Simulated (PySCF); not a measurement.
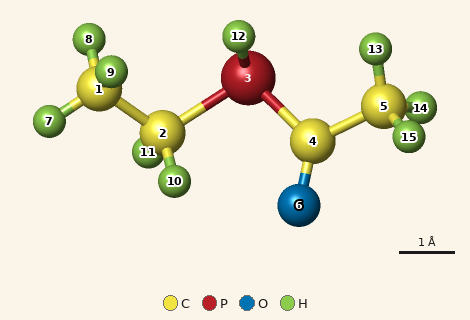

Figure 1. The input geometry (ball-and-stick view, seen at a tilt; atoms are numbered from 1 in the order of the input).

**Spin–spin coupling calculation, with input and output: C$_{4}$H$_{9}$OP**

System: C$_{4}$H$_{9}$OP, SMILES CCPC(C)=O.
Method: PBE0/pcSseg-1 indirect spin-spin coupling, non-relativistic, gas phase (PySCF 2.14.0).

The geometry comes from this level: GFN2-xTB. Figures and captions count atoms from 1; the log counts them from 0 in places.

## The program's output
```
coarse grid: 12640 points
cycle   1  E = -573.7895745704  dE =  6.025e-01  |g| = 7.879e-01  |ddm| = 3.348e+00
cycle   2  E = -573.3258065135  dE =  4.638e-01  |g| = 1.709e+00  |ddm| = 2.351e+00
cycle   3  E = -573.9114878246  dE = -5.857e-01  |g| = 1.672e-01  |ddm| = 1.910e+00
cycle   4  E = -573.9176000323  dE = -6.112e-03  |g| = 6.445e-02  |ddm| = 1.864e-01
cycle   5  E = -573.9185084075  dE = -9.084e-04  |g| = 1.444e-02  |ddm| = 5.588e-02
cycle   6  E = -573.9185618014  dE = -5.339e-05  |g| = 4.753e-03  |ddm| = 1.944e-02
cycle   7  E = -573.9185667811  dE = -4.980e-06  |g| = 1.236e-03  |ddm| = 5.668e-03
final grid: 116320 points
cycle   8  E = -573.9654282879  dE = -1.669e-05  |g| = 1.238e-02  |ddm| = 2.656e-02
cycle   9  E = -573.9653638788  dE =  6.441e-05  |g| = 2.226e-02  |ddm| = 2.328e-02
cycle  10  E = -573.9654580695  dE = -9.419e-05  |g| = 3.001e-03  |ddm| = 1.634e-02
cycle  11  E = -573.9654600496  dE = -1.980e-06  |g| = 1.485e-04  |ddm| = 2.650e-03
cycle  12  E = -573.9654600532  dE = -3.610e-09  |g| = 9.301e-05  |ddm| = 2.254e-04
cycle  13  E = -573.9654600553  dE = -2.125e-09  |g| = 1.633e-05  |ddm| = 9.674e-05
cycle  14  E = -573.9654600554  dE = -6.548e-11  |g| = 4.310e-06  |ddm| = 2.248e-05
```

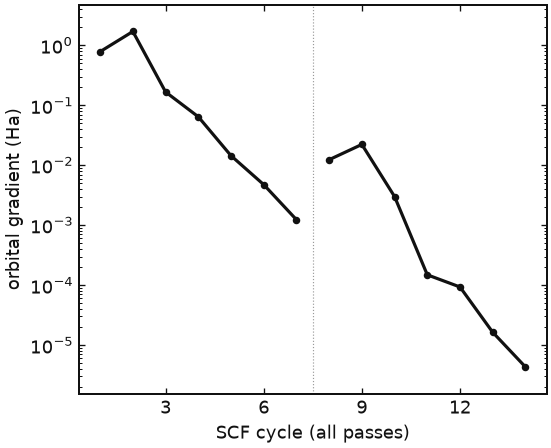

Figure 2. Convergence of the self-consistent field: orbital gradient against the SCF cycle. The dotted line marks the change from a coarse to the final integration grid. The first 7 cycles use a coarse grid, the final grid takes over at cycle 8, and the field converges after 14 cycles in all.

```
converged SCF energy = -573.9654600554

Indirect spin-spin couplings (Hz)
  i      j    bonds     total        FC       PSO       DSO        SD
  0 C    1 C    1     45.230    45.230    -0.189     0.188         -
  0 C    2 P    2     -2.447    -1.285    -0.896    -0.000    -0.266
  0 C    3 C    3      1.736     1.732     0.035    -0.032         -
  0 C    4 C    4      0.157     0.163     0.040    -0.047         -
  0 C    6 H    1    139.378   137.439     1.327     0.613         -
  0 C    7 H    1    137.254   135.251     1.353     0.650         -
  0 C    8 H    1    138.541   136.560     1.319     0.661         -
  0 C    9 H    2     -4.595    -4.605     0.169    -0.159         -
  0 C   10 H    2     -4.313    -4.386     0.254    -0.181         -
  0 C   11 H    3      5.727     5.615    -0.112     0.224         -
  0 C   14 H    5      0.231     0.277     0.135    -0.181         -
  1 C    2 P    1     15.088    10.884    -2.738     0.204     6.738
  1 C    3 C    2     -1.028    -0.885    -0.180     0.036         -
  1 C    4 C    3      0.462     0.512     0.013    -0.064         -
  1 C    5 O    3     -2.798    -2.988     0.210    -0.020         -
  1 C    6 H    2     -3.008    -3.101     0.246    -0.152         -
  1 C    7 H    2     -4.858    -4.915     0.195    -0.138         -
  1 C    8 H    2     -4.213    -4.284     0.195    -0.124         -
  1 C    9 H    1    149.520   147.705     0.834     0.981         -
  1 C   10 H    1    145.470   143.370     1.193     0.907         -
  1 C   11 H    2     -1.317    -1.378     0.059     0.002         -
  1 C   12 H    4      0.477     0.616     0.089    -0.227         -
  1 C   14 H    4      1.766     1.845     0.167    -0.246         -
  2 P    3 C    1    -13.346    -5.362   -12.069     0.290     3.795
  2 P    4 C    2     39.978    41.431    -0.880    -0.001    -0.573
  2 P    5 O    2      5.261    -9.190    14.741     0.043    -0.333
  2 P    6 H    3     21.522    21.319     0.573    -0.574     0.204
  2 P    7 H    3      2.544     2.627    -0.013     0.072    -0.142
  2 P    8 H    3      3.896     4.169     0.101    -0.008    -0.366
  2 P    9 H    2     -9.478   -10.123     0.674    -0.127     0.097
  2 P   10 H    2     17.753    18.407    -0.747    -0.127     0.220
  2 P   11 H    1    163.990   158.569     5.192     0.716    -0.488
  2 P   12 H    3     -1.485    -1.239    -0.125     0.196    -0.316
  2 P   13 H    3     -0.691    -0.345    -0.029    -0.111    -0.206
  2 P   14 H    3     22.206    22.177     0.377    -0.565     0.217
  3 C    4 C    1     50.501    52.123    -1.885     0.263         -
  3 C    5 O    1     12.649    -7.340    20.081    -0.091         -
  3 C    6 H    4      0.646     0.714     0.146    -0.214         -
  3 C    7 H    4     -0.271    -0.166     0.122    -0.226         -
  3 C    9 H    3      5.705     5.929    -0.514     0.290         -
  3 C   10 H    3      0.695     0.918    -0.050    -0.173         -
  3 C   11 H    2     -3.821    -3.641    -0.487     0.308         -
  3 C   12 H    2     -2.885    -2.530    -0.415     0.061         -
  3 C   13 H    2     -7.159    -7.305     0.044     0.102         -
  3 C   14 H    2     -5.730    -5.502    -0.213    -0.015         -
  4 C    5 O    2     -0.559    -2.461     1.862     0.041         -
  4 C    6 H    5      0.623     0.672     0.172    -0.222         -
  4 C   10 H    4      0.158     0.243     0.212    -0.298         -
  4 C   11 H    3     -0.251    -0.307    -0.050     0.106         -
  4 C   12 H    1    140.532   138.460     1.362     0.710         -
  4 C   13 H    1    137.877   135.722     1.458     0.697         -
  4 C   14 H    1    142.846   140.957     1.207     0.682         -
  5 O    7 H    5     -0.240    -0.294    -0.087     0.141         -
  5 O    9 H    4      0.628     0.492     0.437    -0.301         -
  5 O   10 H    4      0.394     0.214     0.143     0.038         -
  5 O   11 H    3     -2.881    -3.463     0.402     0.179         -
  5 O   12 H    3     -2.812    -3.728     0.608     0.308         -
  5 O   13 H    3     -3.121    -3.318     0.019     0.178         -
  5 O   14 H    3     -1.177    -1.729     0.511     0.041         -
  6 H    7 H    2    -13.778   -13.705     2.602    -2.675         -
  6 H    8 H    2    -13.567   -13.487     2.563    -2.644         -
  6 H    9 H    3      2.519     2.529     0.409    -0.419         -
  6 H   10 H    3      3.098     3.085     0.389    -0.375         -
  6 H   12 H    6     -0.213    -0.016     0.566    -0.763         -
  6 H   13 H    6     -0.195     0.021     0.695    -0.912         -
  6 H   14 H    6      0.317     0.481     0.597    -0.760         -
  7 H    8 H    2    -13.018   -13.009     2.521    -2.529         -
  7 H    9 H    3     12.933    13.251     2.347    -2.665         -
  7 H   10 H    3      2.257     2.251     0.497    -0.490         -
  7 H   12 H    6     -0.188     0.002     0.216    -0.406         -
  7 H   13 H    6     -0.254    -0.003     0.525    -0.776         -
  7 H   14 H    6     -0.189     0.025     0.621    -0.835         -
  8 H    9 H    3      3.177     3.119     0.270    -0.213         -
  8 H   10 H    3     11.870    12.203     2.427    -2.760         -
  8 H   11 H    4      0.350    -0.392    -1.380     2.122         -
  8 H   13 H    6     -0.237    -0.017     0.546    -0.766         -
  9 H   10 H    2    -13.547   -13.826     2.063    -1.784         -
  9 H   11 H    3     -0.227     0.008     0.369    -0.603         -
  9 H   12 H    5     -0.291    -0.024     0.542    -0.810         -
  9 H   14 H    5     -0.329    -0.187     0.510    -0.652         -
 10 H   11 H    3      7.251     8.169     1.499    -2.417         -
 10 H   12 H    5     -0.241     0.180     0.785    -1.207         -
 10 H   14 H    5     -0.460    -0.176     0.879    -1.163         -
 11 H   12 H    4      1.337     0.699    -1.337     1.975         -
 11 H   13 H    4      0.789     1.017     0.774    -1.003         -
 11 H   14 H    4     -0.666    -0.636     0.646    -0.676         -
 12 H   13 H    2    -16.499   -16.558     2.528    -2.470         -
 12 H   14 H    2    -11.387   -11.333     2.683    -2.737         -
 13 H   14 H    2    -16.598   -16.571     2.539    -2.566         -
```

This output came from the following input.

## Input file
```
{"job": {"kind": "j", "xc": "PBE0", "basis": "pcSseg-1"}, "charge": 0, "multiplicity": 1}
C      2.430587    -0.515839     0.026988
C      1.381293     0.137341    -0.863252
P     -0.236809    -0.777735    -0.828452
C     -1.374981     0.642875    -0.442976
C     -2.736780     0.227473     0.034733
O     -1.046634     1.784341    -0.638989
H      3.379112     0.009748    -0.065829
H      2.585097    -1.556277    -0.254970
H      2.122845    -0.485894     1.071124
H      1.191955     1.172217    -0.563230
H      1.726781     0.148739    -1.901053
H     -0.195499    -1.151960     0.518585
H     -2.682687    -0.685713     0.623028
H     -3.346147     0.030158    -0.847448
H     -3.202548     1.028516     0.604175
```

The first line tells a small driver script what to run in PySCF; the rest is the geometry in Å.

Launch command:
```bash
OMP_NUM_THREADS=1 python <driver script> task.json out
```

## Results in brief

```json
{"quantity": "outcome", "value": "converged"}
{"quantity": "total energy", "value": "−573.965460 hartree"}
{"quantity": "HOMO", "value": "−6.84 eV"}
{"quantity": "LUMO", "value": "−0.71 eV"}
{"quantity": "dipole moment", "value": "1.79 D"}
{"quantity": "hardware", "value": "1 CPU thread, shared host"}
{"quantity": "wall time", "value": "21 s"}
{"quantity": "peak memory", "value": "0.77 GiB"}
```

## Notes

Settings chosen away from the usual ones: PBE0/pcSseg-1.

Hardware used: one thread of Arm Neoverse V2. The machine was shared with other jobs.
